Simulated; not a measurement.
# Static equation of state of random alloy of the tetragonal HfO2 with Si on Hf sites line, x = 0.0625 (96 atoms)

The cell holds 96 atoms: 30 Hf, 64 O and 2 Si. Cell: a = 10.189 Å, b = 10.068 Å, c = 10.518 Å, α = 84.8°, β = 92.6°, γ = 91.4°. It derives from HfO2 (tetragonal HfO2 with Si on Hf sites) and SiO2, repeated 2×2×2. The starting structure: Tetragonal HfO2 with Si on Hf sites: 96 atoms, 2 of 32 Hf sites given to Si at random, cell and internal coordinates interpolated linearly between the end members (Vegard's rule); not relaxed, displaced by a Gaussian of 0.02 Å. Lattice constants are starting values near those of PBE.

Calculated with an electronic-structure code: Kohn-Sham DFT, r2SCAN, PAW (set soft_2), plane waves; cutoff 500 eV, Γ point, fixed occupations. Cell and atoms were relaxed first, to V0 = 11.181 Å³ an atom at a residual P0 = 0.001 GPa. The cell was then scaled evenly, and the atoms were relaxed at each volume.

| volume (Å³/atom) | pressure (GPa) |
| --- | --- |
| 10.063 | ? |
| 10.510 | 14.04 |
| 10.845 | 6.359 |
| 11.516 | -5.277 |
| 11.851 | -7.858 |

**Question.** Fit the third-order Birch–Murnaghan equation to the rows given and extrapolate to the withheld row.

Worked fit:

Take the Eulerian strain f = ½[(V0/V)^(2/3) − 1] and the normalised pressure F = (P − P0) / [3f(1 + 2f)^(5/2)]. The third-order Birch–Murnaghan equation is then the line F = B0 + (3/2)B0(B′ − 4) f, so u = f and v = F.

| u = f | v = F (GPa) |
| --- | --- |
| 0.0210563 | 200.520 |
| 0.0102572 | 196.400 |
| -0.00975650 | 189.416 |
| -0.0190505 | 151.532 |

With n = 4: mean u = 6.2662e-4, mean v = 184.467, Σ(u − ū)² = 0.0010051, Σ(u − ū)(v − v̄) = 1.0395. Slope b = 1.0395 / 0.0010051 = 1034.3; intercept a = v̄ − b ū = 183.82.

So B0 = a = 184 GPa and B′ = 4 + 2b/(3a) = 7.75. At the withheld volume f = 0.03638, F = a + b f = 221.4 GPa, and P = P0 + 3f(1 + 2f)^(5/2) F.

Prediction at 10.063: 28.81 GPa. The run gave 26.97 GPa, so the fit is high by 1.8 GPa (6.8 % of the value).

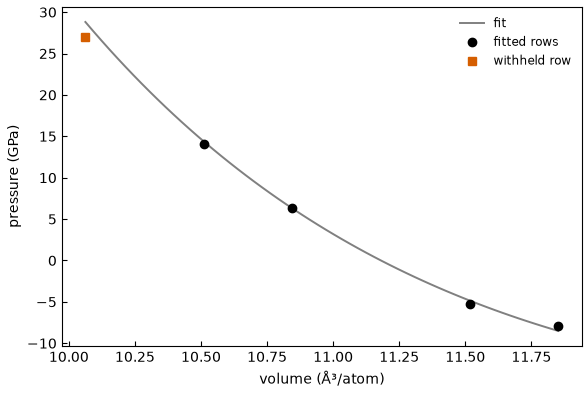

The fit, the rows that it rests on and the withheld row.

The series isn't one smooth equation of state: even a line fitted to all rows, the withheld one included, misses F by up to 10.0 %, the count of bonds changes along the series and an atom moves over 0.5 Å in some relaxation. B0 and B′ are then only the numbers of this fit, not moduli of the material. Among the rows given, the largest miss of the fit is at 11.851, by 0.65 GPa (1.9 % of the range of the table).

Limits: Static cells at zero temperature; the cell shape is held. The program notes that the SCF threshold of these relaxations is loose for the stress. Only the Γ point is sampled, in a cell whose shortest periodic width is 10 Å.

Wall times in the study that this comes from, which may hold more runs than are used here (r2SCAN, Hf15SiO32, 96 atoms, k-mesh 1×1×1, cutoff 500 eV), all on 4 threads of Arm Neoverse V1, shared host:

| run | runs | wall time |
| --- | --- | --- |
| SCF and DOS | 1 | 98 s |
| relaxation of atoms | 5 | 5.5 to 8.8 min each |

[Hosts, paths, dates, database ids (printed as entryN), source tags and the programs' standing remarks are cut or masked in the printed files.]
